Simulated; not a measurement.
# Run report: LiSi$_{32}$C$_{32}$, nudged elastic band (part 1 of 4)

System: LiSi$_{32}$C$_{32}$ (defect cell, 65 atoms in the cell).
Method: DFT, PBEsol, PAW, plane waves.

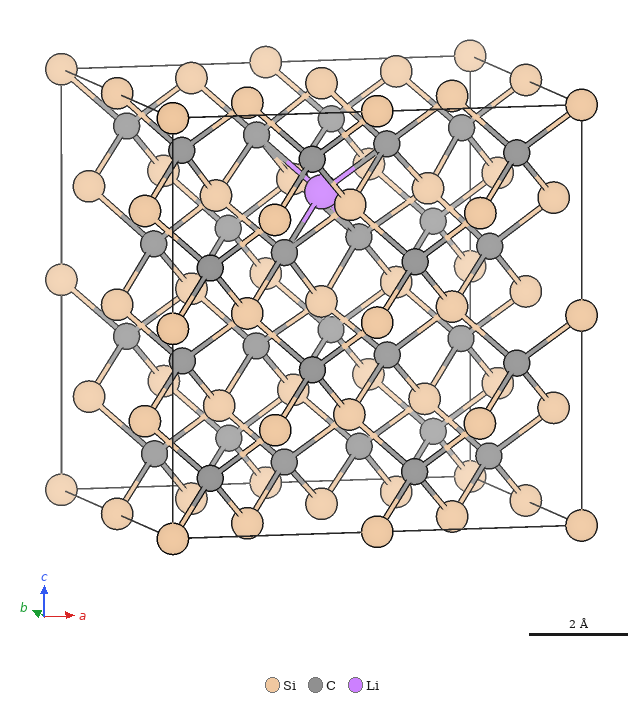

*The starting structure (ball-and-stick view of the cell of the calculation, seen slightly off an axis). An atom can appear more than once, as a periodic image.*

Near neighbours in the periodic cell (some may lie outside the picture): Si has 4 C at 1.86 to 1.95 Å; C has 4 Si at 1.86 to 1.90 Å; C has 1 Li at 1.89 to 1.90 Å and 4 Si at 1.89 to 1.95 Å; Li has 4 C at 1.89 to 1.90 Å.

Input file:
```yaml
crystal:
  lattice:
    - [8.713706, 0.000000, 0.000000]
    - [0.000000, 8.713706, 0.000000]
    - [0.000000, 0.000000, 8.713706]
  atoms:
    - { symbol: Si, position: [0.999618, 0.998832, 0.999457] }
    - { symbol: Si, position: [0.999587, 0.998821, 0.498872] }
    - { symbol: Si, position: [0.999630, 0.498865, 0.000494] }
    - { symbol: Si, position: [0.999555, 0.498774, 0.497739] }
    - { symbol: Si, position: [0.499619, 0.998870, 0.000494] }
    - { symbol: Si, position: [0.499564, 0.998795, 0.497736] }
    - { symbol: Si, position: [0.499695, 0.498962, 0.008608], spin: 0.091 }
    - { symbol: Si, position: [0.499201, 0.498424, 0.489870], spin: 0.091 }
    - { symbol: Si, position: [0.250149, 0.249389, 0.999270] }
    - { symbol: Si, position: [0.249865, 0.249107, 0.498275] }
    - { symbol: Si, position: [0.249953, 0.750431, 0.999496] }
    - { symbol: Si, position: [0.250086, 0.750124, 0.498563] }
    - { symbol: Si, position: [0.751190, 0.249189, 0.999482] }
    - { symbol: Si, position: [0.750901, 0.249307, 0.498562] }
    - { symbol: Si, position: [0.751012, 0.750245, 0.999525] }
    - { symbol: Si, position: [0.751042, 0.750256, 0.498381] }
    - { symbol: Si, position: [0.250176, 0.998693, 0.249924] }
    - { symbol: Si, position: [0.249163, 0.998655, 0.749913] }
    - { symbol: Si, position: [0.249156, 0.498692, 0.249964] }
    - { symbol: Si, position: [0.241291, 0.498589, 0.749811], spin: 0.091 }
    - { symbol: Si, position: [0.750753, 0.998737, 0.249982] }
    - { symbol: Si, position: [0.751912, 0.998659, 0.750045] }
    - { symbol: Si, position: [0.751890, 0.498661, 0.250118] }
    - { symbol: Si, position: [0.760117, 0.498369, 0.750490], spin: 0.091 }
    - { symbol: Si, position: [0.999443, 0.249397, 0.249918] }
    - { symbol: Si, position: [0.999405, 0.248405, 0.749928] }
    - { symbol: Si, position: [0.999521, 0.749988, 0.250002] }
    - { symbol: Si, position: [0.999438, 0.751132, 0.750035] }
    - { symbol: Si, position: [0.499469, 0.248395, 0.249962] }
    - { symbol: Si, position: [0.499351, 0.240529, 0.749799], spin: 0.091 }
    - { symbol: Si, position: [0.499419, 0.751126, 0.250149] }
    - { symbol: Si, position: [0.499130, 0.759366, 0.750491], spin: 0.091 }
    - { symbol: C, position: [0.125266, 0.124505, 0.124813] }
    - { symbol: C, position: [0.125291, 0.124531, 0.624797] }
    - { symbol: C, position: [0.125402, 0.624595, 0.124723] }
    - { symbol: C, position: [0.123620, 0.625461, 0.623867] }
    - { symbol: C, position: [0.625376, 0.124638, 0.124725] }
    - { symbol: C, position: [0.626228, 0.122851, 0.623875] }
    - { symbol: C, position: [0.626306, 0.625548, 0.126562] }
    - { symbol: C, position: [0.625411, 0.624634, 0.624626], spin: 0.091 }
    - { symbol: C, position: [0.374283, 0.373516, 0.126458] }
    - { symbol: C, position: [0.374824, 0.374074, 0.624369], spin: 0.091 }
    - { symbol: C, position: [0.375335, 0.874530, 0.124823] }
    - { symbol: C, position: [0.374258, 0.876276, 0.623653] }
    - { symbol: C, position: [0.875296, 0.374561, 0.124825] }
    - { symbol: C, position: [0.877045, 0.373493, 0.623654] }
    - { symbol: C, position: [0.875394, 0.874614, 0.124953] }
    - { symbol: C, position: [0.875290, 0.874515, 0.624728] }
    - { symbol: C, position: [0.375286, 0.124495, 0.374756] }
    - { symbol: C, position: [0.374321, 0.122863, 0.875763] }
    - { symbol: C, position: [0.374251, 0.625542, 0.373171] }
    - { symbol: C, position: [0.375052, 0.624728, 0.874959], spin: 0.091 }
    - { symbol: C, position: [0.875366, 0.124428, 0.374764] }
    - { symbol: C, position: [0.875292, 0.124529, 0.874880] }
    - { symbol: C, position: [0.875292, 0.624626, 0.374844] }
    - { symbol: C, position: [0.877003, 0.625694, 0.875966] }
    - { symbol: C, position: [0.125257, 0.374520, 0.374755] }
    - { symbol: C, position: [0.123603, 0.373554, 0.875757] }
    - { symbol: C, position: [0.125217, 0.874596, 0.374763] }
    - { symbol: C, position: [0.125297, 0.874530, 0.874883] }
    - { symbol: C, position: [0.626319, 0.373485, 0.373174] }
    - { symbol: C, position: [0.625501, 0.374312, 0.874962], spin: 0.091 }
    - { symbol: C, position: [0.625407, 0.874519, 0.374854] }
    - { symbol: C, position: [0.626464, 0.876234, 0.875968] }
    - { symbol: Li, position: [0.500514, 0.499770, 0.750162], spin: 0.091 }
  symmetry: { detect: false }
kpoints:
  mp_grid: { grid: [1, 1, 1], shift: [0.25, 0.25, 0.25] }
hamiltonian:
  xc: pbesol
magnetization:
  spin_polarized: true
scf:
  occupations: { method: fermi_dirac, width: 0.01 }
neb:
  images: 5
  f_tol: 0.06
  max_iterations: 90
  relax_end_points: true
  final_atoms:
    - { symbol: Si, position: [0.999618, 0.998832, 0.999457] }
    - { symbol: Si, position: [0.999587, 0.998821, 0.498872] }
    - { symbol: Si, position: [0.999630, 0.498865, 0.000494] }
    - { symbol: Si, position: [0.999555, 0.498774, 0.497739] }
    - { symbol: Si, position: [0.499619, 0.998870, 0.000494] }
    - { symbol: Si, position: [0.499564, 0.998795, 0.497736] }
    - { symbol: Si, position: [0.499695, 0.498962, 0.008608], spin: 0.091 }
    - { symbol: Si, position: [0.499201, 0.498424, 0.489870], spin: 0.091 }
    - { symbol: Si, position: [0.250149, 0.249389, 0.999270] }
    - { symbol: Si, position: [0.249865, 0.249107, 0.498275] }
    - { symbol: Si, position: [0.249953, 0.750431, 0.999496] }
    - { symbol: Si, position: [0.250086, 0.750124, 0.498563] }
    - { symbol: Si, position: [0.751190, 0.249189, 0.999482] }
    - { symbol: Si, position: [0.750901, 0.249307, 0.498562] }
    - { symbol: Si, position: [0.751012, 0.750245, 0.999525] }
    - { symbol: Si, position: [0.751042, 0.750256, 0.498381] }
    - { symbol: Si, position: [0.250176, 0.998693, 0.249924] }
    - { symbol: Si, position: [0.249163, 0.998655, 0.749913] }
    - { symbol: Si, position: [0.249156, 0.498692, 0.249964] }
    - { symbol: Si, position: [0.241291, 0.498589, 0.749811], spin: 0.091 }
    - { symbol: Si, position: [0.750753, 0.998737, 0.249982] }
    - { symbol: Si, position: [0.751912, 0.998659, 0.750045] }
    - { symbol: Si, position: [0.751890, 0.498661, 0.250118] }
    - { symbol: Si, position: [0.760117, 0.498369, 0.750490], spin: 0.091 }
    - { symbol: Si, position: [0.999443, 0.249397, 0.249918] }
    - { symbol: Si, position: [0.999405, 0.248405, 0.749928] }
    - { symbol: Si, position: [0.999521, 0.749988, 0.250002] }
    - { symbol: Si, position: [0.999438, 0.751132, 0.750035] }
    - { symbol: Si, position: [0.499469, 0.248395, 0.249962] }
    - { symbol: Si, position: [0.499351, 0.240529, 0.749799], spin: 0.091 }
    - { symbol: Si, position: [0.499419, 0.751126, 0.250149] }
    - { symbol: Si, position: [0.499130, 0.759366, 0.750491], spin: 0.091 }
    - { symbol: C, position: [0.125266, 0.124505, 0.124813] }
    - { symbol: C, position: [0.125291, 0.124531, 0.624797] }
    - { symbol: C, position: [0.125402, 0.624595, 0.124723] }
    - { symbol: C, position: [0.123620, 0.625461, 0.623867] }
    - { symbol: C, position: [0.625376, 0.124638, 0.124725] }
    - { symbol: C, position: [0.626228, 0.122851, 0.623875] }
    - { symbol: C, position: [0.626306, 0.625548, 0.126562] }
    - { symbol: C, position: [0.625411, 0.624634, 0.624626], spin: 0.091 }
    - { symbol: C, position: [0.374283, 0.373516, 0.126458] }
    - { symbol: C, position: [0.374824, 0.374074, 0.624369], spin: 0.091 }
    - { symbol: C, position: [0.375335, 0.874530, 0.124823] }
    - { symbol: C, position: [0.374258, 0.876276, 0.623653] }
    - { symbol: C, position: [0.875296, 0.374561, 0.124825] }
    - { symbol: C, position: [0.877045, 0.373493, 0.623654] }
    - { symbol: C, position: [0.875394, 0.874614, 0.124953] }
    - { symbol: C, position: [0.875290, 0.874515, 0.624728] }
    - { symbol: C, position: [0.375286, 0.124495, 0.374756] }
    - { symbol: C, position: [0.374321, 0.122863, 0.875763] }
    - { symbol: C, position: [0.374251, 0.625542, 0.373171] }
    - { symbol: C, position: [0.375052, 0.624728, 0.874959], spin: 0.091 }
    - { symbol: C, position: [0.875366, 0.124428, 0.374764] }
    - { symbol: C, position: [0.875292, 0.124529, 0.874880] }
    - { symbol: C, position: [0.875292, 0.624626, 0.374844] }
    - { symbol: C, position: [0.877003, 0.625694, 0.875966] }
    - { symbol: C, position: [0.125257, 0.374520, 0.374755] }
    - { symbol: C, position: [0.123603, 0.373554, 0.875757] }
    - { symbol: C, position: [0.125217, 0.874596, 0.374763] }
    - { symbol: C, position: [0.125297, 0.874530, 0.874883] }
    - { symbol: C, position: [0.626319, 0.373485, 0.373174] }
    - { symbol: C, position: [0.625501, 0.374312, 0.874962], spin: 0.091 }
    - { symbol: C, position: [0.625407, 0.874519, 0.374854] }
    - { symbol: C, position: [0.626464, 0.876234, 0.875968] }
    - { symbol: Li, position: [0.625514, 0.374770, 0.625162], spin: 0.091 }
```

Launched with:
```bash
dft run in.yaml --threads 4 --pin off --max-ram 38950MiB --runs-dir r --events-out ev --progress --plain --backend cuda --devices 0, --max-vram 37GiB
```

Output:
```
Pseudopotentials: kind: paw
Functional definition: PBEsol
  exchange = pbesol_x
  correlation = pbesol_c
parallel-image band execution: 3 concurrent image workers
NEB image 0
Crystal: 65 atoms, lattice volume = 661.620 Å³
Basis set: ecut = 420 eV, 13037 PW (Γ), exchange–correlation on 120×120×120 points (8 copies of the dense FFT grid, shifted against one another)
Bands: 196, of which v1, the nominal top of the filled ones, is band 130 counted from 1 (129 counted from 0)
Symmetry: 1 space group operations
k-points: 1
Non-local potential: Si, projectors of the file, l = 0: 2, l = 1: 2, l = 2: 2
Non-local potential: C, projectors of the file, l = 0: 2, l = 1: 2, l = 2: 1
Non-local potential: Li, projectors of the file, l = 0: 3, l = 1: 2, l = 2: 1
PAW form: soft (Blöchl's): semilocal exchange-correlation on the pseudo side does not see the compensation charge
PAW frozen core: Si, regenerated for the run's functional, and the local potential with it (the file was generated under x = pbe(κ = 0.804, μ = 0.2195149727645171), c = pbe(β = 0.06672455060314922))
PAW frozen core: C, regenerated for the run's functional, and the local potential with it (the file was generated under x = pbe(κ = 0.804, μ = 0.2195149727645171), c = pbe(β = 0.06672455060314922))
PAW one-centre angular grid: Si, 110 points (default); XC on 64 Gauss nodes
PAW one-centre angular grid: C, 110 points (default); XC on 64 Gauss nodes
PAW one-centre angular grid: Li, 110 points (default); XC on 64 Gauss nodes
Initial density: superposition of atomic densities (chi_scale 0.1, normalization cell, long waves kept (reshape's long-wave potential 0.13 eV rms))
Starting moments: Σ|m| = 1.001 μB on 11 of 65 sites
Initial wavefunctions: pseudopotential atomic-orbital guess
Functional: x = pbesol(κ = 0.804, μ = 0.12345679012345678), c = pbesol(β = 0.046)
SCF iter   1: F=—  HF=-28054.917482 eV  |F-HF|=—  |Δ(HF+E_count)|=         —  Δρ=7.36e-2 (↑7.28e-2 ↓7.36e-2)  dr2=1.77e2  dr2_m=3.31e-2  M=0.666 μB ∫|m|=0.683 μB  β_m=0.30  ethr=3.10e-3  ⟨swp⟩=6.0  Hψ=1801  notcnv=0  defer=52
preconditioner: auto → Resta (q_TF=auto, 2.333 Å⁻¹)  ε∞=4.2  [insulator: Δε(μ)=0.032 eV  Ē_g=12.864 eV  σ=0.010 eV  W_gap=0.67  n_scr=146 (ndim 8)  ℏωp=23.1 eV  f_vac=0.000  D(μ)=27.87/eV (n_scr^D=250)  ε∞_Penn≈4.2]
spin=Collinear: Resta preconditioning applied to the charge; magnetization (m = ρ↑ − ρ↓) channel mixes plain (no charge-response kernel on spin).
SCF iter   2: F=—  HF=-28016.604799 eV  |F-HF|=—  |Δ(HF+E_count)|=    3.83e1  Δρ=4.12e-2 (↑4.06e-2 ↓4.12e-2)  dr2=5.48e1  dr2_m=1.82e-2  M=0.799 μB ∫|m|=0.812 μB  β_m=0.30  ethr=3.10e-3  ⟨swp⟩=3.0  Hψ=736  notcnv=0  defer=116
SCF iter   3: F=—  HF=-28000.343813 eV  |F-HF|=—  |Δ(HF+E_count)|=    1.63e1  Δρ=1.42e-2 (↑1.38e-2 ↓1.42e-2)  dr2=3.05e0  dr2_m=1.17e-2  M=0.904 μB ∫|m|=0.972 μB  β_m=0.30  ethr=3.10e-3  ⟨swp⟩=4.0  Hψ=656  notcnv=0  defer=116
SCF iter   4: F=—  HF=-27999.607831 eV  |F-HF|=—  |Δ(HF+E_count)|=   7.36e-1  Δρ=3.10e-3 (↑2.95e-3 ↓3.10e-3)  dr2=1.53e-1  dr2_m=6.45e-3  M=0.971 μB ∫|m|=0.989 μB  β_m=0.30  ethr=1.18e-3  ⟨swp⟩=2.0  Hψ=464  notcnv=0  defer=116
SCF iter   5: F=—  HF=-27999.611943 eV  |F-HF|=—  |Δ(HF+E_count)|=   4.11e-3  Δρ=1.34e-3 (↑1.28e-3 ↓1.34e-3)  dr2=2.41e-2  dr2_m=3.69e-3  M=0.990 μB ∫|m|=1.016 μB  β_m=0.30  ethr=5.93e-5  ⟨swp⟩=6.5  Hψ=565  notcnv=0  defer=116
SCF iter   6: F=—  HF=-27999.616691 eV  |F-HF|=—  |Δ(HF+E_count)|=   4.75e-3  Δρ=6.74e-4 (↑6.15e-4 ↓6.74e-4)  dr2=2.03e-3  dr2_m=2.08e-3  M=0.996 μB ∫|m|=1.032 μB  β_m=0.30  ethr=9.31e-6  ⟨swp⟩=7.0  Hψ=547  notcnv=0  defer=116
Mixer restart at iter 6: flushing history
spin-set hold released at iteration 6 (site moments contracting): the magnetisation degrees of freedom join the quasi-Newton model from the next iteration; the mixer history was flushed
SCF iter   7: F=—  HF=-27999.619160 eV  |F-HF|=—  |Δ(HF+E_count)|=   2.47e-3  Δρ=5.01e-4 (↑4.66e-4 ↓5.01e-4)  dr2=9.88e-4  dr2_m=1.17e-3  M=0.998 μB ∫|m|=1.043 μB  β_m=0.65  ethr=7.84e-7  ⟨swp⟩=2.0  Hψ=662  notcnv=0  defer=116
SCF iter   8: F=—  HF=-27999.621661 eV  |F-HF|=—  |Δ(HF+E_count)|=   2.50e-3  Δρ=6.16e-5 (↑6.16e-5 ↓6.03e-5)  dr2=2.61e-5  dr2_m=1.65e-5  M=0.999 μB ∫|m|=1.083 μB  β_m=0.75  ethr=3.81e-7  ⟨swp⟩=5.0  Hψ=570  notcnv=0  defer=116
SCF iter   9: F=—  HF=-27999.621882 eV  |F-HF|=—  |Δ(HF+E_count)|=   2.20e-4  Δρ=1.64e-5 (↑1.60e-5 ↓1.64e-5)  dr2=2.30e-6  dr2_m=1.19e-6  M=0.999 μB ∫|m|=1.091 μB  β_m=0.85  ethr=1.01e-8  ⟨swp⟩=2.0  Hψ=655  notcnv=0  defer=116
SCF iter  10: F=—  HF=-27999.621883 eV  |F-HF|=—  |Δ(HF+E_count)|=   1.58e-6  Δρ=3.62e-6 (↑3.58e-6 ↓3.62e-6)  dr2=2.18e-7  dr2_m=3.74e-8  M=0.999 μB ∫|m|=1.092 μB  β_m=0.83  ethr=8.89e-10  ⟨swp⟩=2.0  Hψ=534  notcnv=0  defer=116
iter 11 did not close the SCF: its close was put off for a magnetic moment that had not settled (scf_convergence_deferred on its scf_iter line)
SCF iter  11: F=-27999.621883 eV  HF=-27999.621883 eV  |F-HF|=2.29e-9  |Δ(HF+E_count)|=   1.00e-8  Δρ=8.36e-7 (↑8.36e-7 ↓6.63e-7)  dr2=5.40e-9  dr2_m=2.35e-9  M=0.999 μB ∫|m|=1.093 μB  β_m=0.85  ethr=3.86e-11  ⟨swp⟩=4.0  Hψ=946  notcnv=0
SCF iter  12: F=-27999.621883 eV  HF=-27999.621883 eV  |F-HF|=3.27e-10  |Δ(HF+E_count)|=   6.56e-9  Δρ=2.89e-7 (↑1.62e-7 ↓2.89e-7)  dr2=3.94e-10  dr2_m=2.49e-10  M=0.999 μB ∫|m|=1.093 μB  ethr=2.08e-12  ⟨swp⟩=1.0  Hψ=937  notcnv=0
SCF 1 converged in 12 iterations: F = -27999.621883 eV  dr2 = 3.94e-10
  greatest PAW one-centre occupation: 1.001 electrons in one spin orbital (limit 2), on the Li atom at site 64 (counted from 0), in its partial waves of l = 0
NSCF: frozen V_eff on 1 k-points
NEB image 6
SCF iter   1: F=—  HF=-28051.050915 eV  |F-HF|=—  |Δ(HF+E_count)|=         —  Δρ=7.29e-2 (↑7.21e-2 ↓7.29e-2)  dr2=1.73e2  dr2_m=3.23e-2  M=0.516 μB ∫|m|=0.546 μB  β_m=0.30  ethr=3.10e-3  ⟨swp⟩=6.0  Hψ=1794  notcnv=0  defer=50
preconditioner: auto → Resta (q_TF=auto, 2.333 Å⁻¹)  ε∞=4.3  [insulator: Δε(μ)=0.023 eV  Ē_g=12.817 eV  σ=0.010 eV  W_gap=0.51  n_scr=146 (ndim 8)  ℏωp=23.1 eV  f_vac=0.000  D(μ)=37.50/eV (n_scr^D=364)  ε∞_Penn≈4.3]
spin=Collinear: Resta preconditioning applied to the charge; magnetization (m = ρ↑ − ρ↓) channel mixes plain (no charge-response kernel on spin).
SCF iter   2: F=—  HF=-28013.653370 eV  |F-HF|=—  |Δ(HF+E_count)|=    3.74e1  Δρ=4.09e-2 (↑4.03e-2 ↓4.09e-2)  dr2=5.39e1  dr2_m=1.78e-2  M=0.635 μB ∫|m|=0.653 μB  β_m=0.30  ethr=3.10e-3  ⟨swp⟩=3.0  Hψ=736  notcnv=0  defer=116
SCF iter   3: F=—  HF=-27997.650967 eV  |F-HF|=—  |Δ(HF+E_count)|=    1.60e1  Δρ=1.41e-2 (↑1.38e-2 ↓1.41e-2)  dr2=3.06e0  dr2_m=1.14e-2  M=0.805 μB ∫|m|=0.878 μB  β_m=0.30  ethr=3.10e-3  ⟨swp⟩=3.5  Hψ=651  notcnv=0  defer=116
SCF iter   4: F=—  HF=-27996.928244 eV  |F-HF|=—  |Δ(HF+E_count)|=   7.23e-1  Δρ=3.34e-3 (↑3.16e-3 ↓3.34e-3)  dr2=1.80e-1  dr2_m=6.83e-3  M=0.930 μB ∫|m|=0.946 μB  β_m=0.30  ethr=1.18e-3  ⟨swp⟩=2.0  Hψ=463  notcnv=0  defer=117
SCF iter   5: F=—  HF=-27996.930023 eV  |F-HF|=—  |Δ(HF+E_count)|=   1.78e-3  Δρ=1.39e-3 (↑1.31e-3 ↓1.39e-3)  dr2=3.29e-2  dr2_m=4.16e-3  M=0.979 μB ∫|m|=0.998 μB  β_m=0.30  ethr=6.95e-5  ⟨swp⟩=5.0  Hψ=458  notcnv=0  defer=117
Mixer restart at iter 6: flushing history
spin-set hold released at iteration 6 (site moments contracting): the magnetisation degrees of freedom join the quasi-Newton model from the next iteration; the mixer history was flushed
NSCF: frozen V_eff on 1 k-points
NEB end point (image 0): max|allowed force component| = 2.453e-2 eV/Å (the criterion of neb.relax_end_points is 1.200e-2)
NEB end point (image 6): max|allowed force component| = 2.985e0 eV/Å (the criterion of neb.relax_end_points is 1.200e-2)
NEB image 0, for its relaxation
Initial density: handed on by an earlier stage of this run
Starting moments: Σ|m| = 1.001 μB on 11 of 65 sites; this step starts from the density that it was given
Initial wavefunctions: those handed on with the density
preconditioner: auto → Resta (q_TF=auto, 2.333 Å⁻¹)  ε∞=4.7  [insulator: Δε(μ)=0.118 eV  Ē_g=11.965 eV  σ=0.010 eV  W_gap=0.99  n_scr=146 (ndim 8)  ℏωp=23.1 eV  f_vac=0.000  D(μ)=0.66/eV (n_scr^D=0)  ε∞_Penn≈4.7]
spin=Collinear: Resta preconditioning applied to the charge; magnetization (m = ρ↑ − ρ↓) channel mixes plain (no charge-response kernel on spin).
NEB image 0, for its relaxation
preconditioner: auto → Resta (q_TF=auto, 2.333 Å⁻¹)  ε∞=4.7  [insulator: Δε(μ)=0.119 eV  Ē_g=11.965 eV  σ=0.010 eV  W_gap=0.99  n_scr=146 (ndim 8)  ℏωp=23.1 eV  f_vac=0.000  D(μ)=0.65/eV (n_scr^D=0)  ε∞_Penn≈4.7]
spin=Collinear: Resta preconditioning applied to the charge; magnetization (m = ρ↑ − ρ↓) channel mixes plain (no charge-response kernel on spin).
NEB image 0, for its relaxation
preconditioner: auto → Resta (q_TF=auto, 2.333 Å⁻¹)  ε∞=4.7  [insulator: Δε(μ)=0.119 eV  Ē_g=11.965 eV  σ=0.010 eV  W_gap=0.99  n_scr=146 (ndim 8)  ℏωp=23.1 eV  f_vac=0.000  D(μ)=0.64/eV (n_scr^D=0)  ε∞_Penn≈4.7]
spin=Collinear: Resta preconditioning applied to the charge; magnetization (m = ρ↑ − ρ↓) channel mixes plain (no charge-response kernel on spin).
```

Time and hardware: the PBEsol path search behind this (65 atoms in its input) took 76 s of wall time on one NVIDIA H100 GPU, with 4 threads of AMD EPYC 7R13. The host was shared with other jobs. The program was a development build.
